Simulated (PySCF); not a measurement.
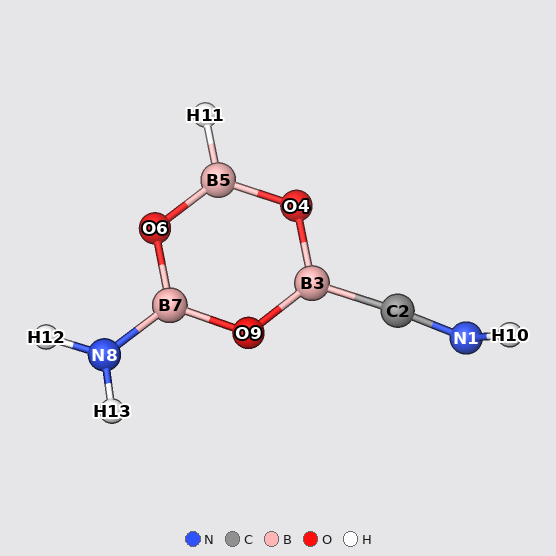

State: neutral, doublet. The geometry was computed by an optimisation with GFN2-xTB. No frequency run is at hand to confirm it as a minimum. Properties computed with UKS B3LYP, pcH-1 on B C H N O, non-relativistic (PySCF 2.14.0).

Give the isotropic hyperfine couplings (Fermi-contact term alone) of N1, C2, B3, O4, B5, O6, B7, N8, O9, H10, H11, H12, H13.

```json
{"atom": "N1", "isotope": "14N", "a_iso (MHz)": "53.2"}
{"atom": "C2", "isotope": "13C", "a_iso (MHz)": "8.0"}
{"atom": "B3", "isotope": "11B", "a_iso (MHz)": "−13.4"}
{"atom": "O4", "isotope": "17O", "a_iso (MHz)": "−1.5"}
{"atom": "B5", "isotope": "11B", "a_iso (MHz)": "−0.4"}
{"atom": "O6", "isotope": "17O", "a_iso (MHz)": "−1.0"}
{"atom": "B7", "isotope": "11B", "a_iso (MHz)": "−1.7"}
{"atom": "N8", "isotope": "14N", "a_iso (MHz)": "0.0"}
{"atom": "O9", "isotope": "17O", "a_iso (MHz)": "−3.4"}
{"atom": "H10", "isotope": "1H", "a_iso (MHz)": "194.2"}
{"atom": "H11", "isotope": "1H", "a_iso (MHz)": "−1.3"}
{"atom": "H12", "isotope": "1H", "a_iso (MHz)": "−0.4"}
{"atom": "H13", "isotope": "1H", "a_iso (MHz)": "−0.3"}
```

The geometry is semi-empirical. Around B such bond lengths and angles can be off by a tenth of an ångström or more and by several degrees, and values that hang on the shape move with them.

Timing: the PySCF run behind this (13 atoms in its input) needed 51 s of wall time on one thread of Arm Neoverse V2, with a peak memory of 1 GiB. The host was shared with other jobs.
